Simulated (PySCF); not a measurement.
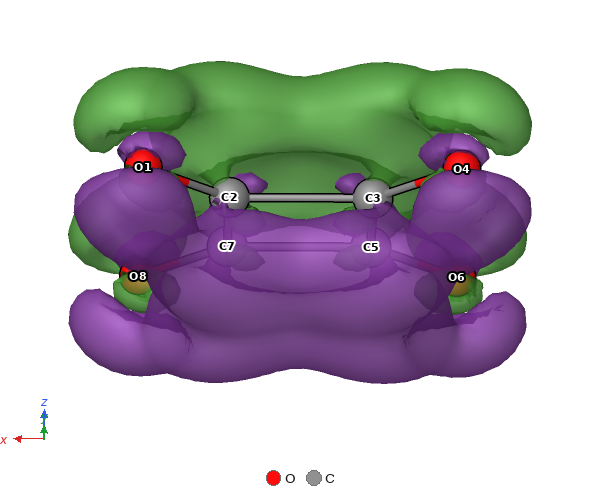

Figure. C4O4, charge −2, SMILES `O=C1C(=O)C([O-])=C1[O-]`. Change of the electron density in a uniform field of 0.15 V/Å, surfaces at ±0.0008 e/Å³ (purple: gain, green: loss).

Level of theory: TPSSh/def2-SVP (PySCF), at a geometry from GFN2-xTB. This is a single-reference result, which may miss multireference character in this system. No frequency check shows the geometry to be a minimum. For an anion such functionals hold the outermost electrons too loosely, so the response is rough. The basis has no diffuse functions, which an anion needs.

Along which Cartesian direction does the field point?

Answer. Along +z: electrons gather on the −z side, against the field.

How large is the response?

Answer. The induced dipole is 0.20 D (along the field); α along this axis, from the fields in both directions, is 26 bohr³ (3.8 Å³).

Which atoms gain and lose the most charge?

Answer. Hardly any: no atom's Hirshfeld charge changes by as much as 0.002 e. The density shifts from one side of each atom to the other; 0.025 electrons are displaced in all.

Run time: the PySCF run behind this (8 atoms in its input) took 14 s on one thread of AMD EPYC 9R45 (Zen 5). The host was shared with other jobs, which can slow a run.
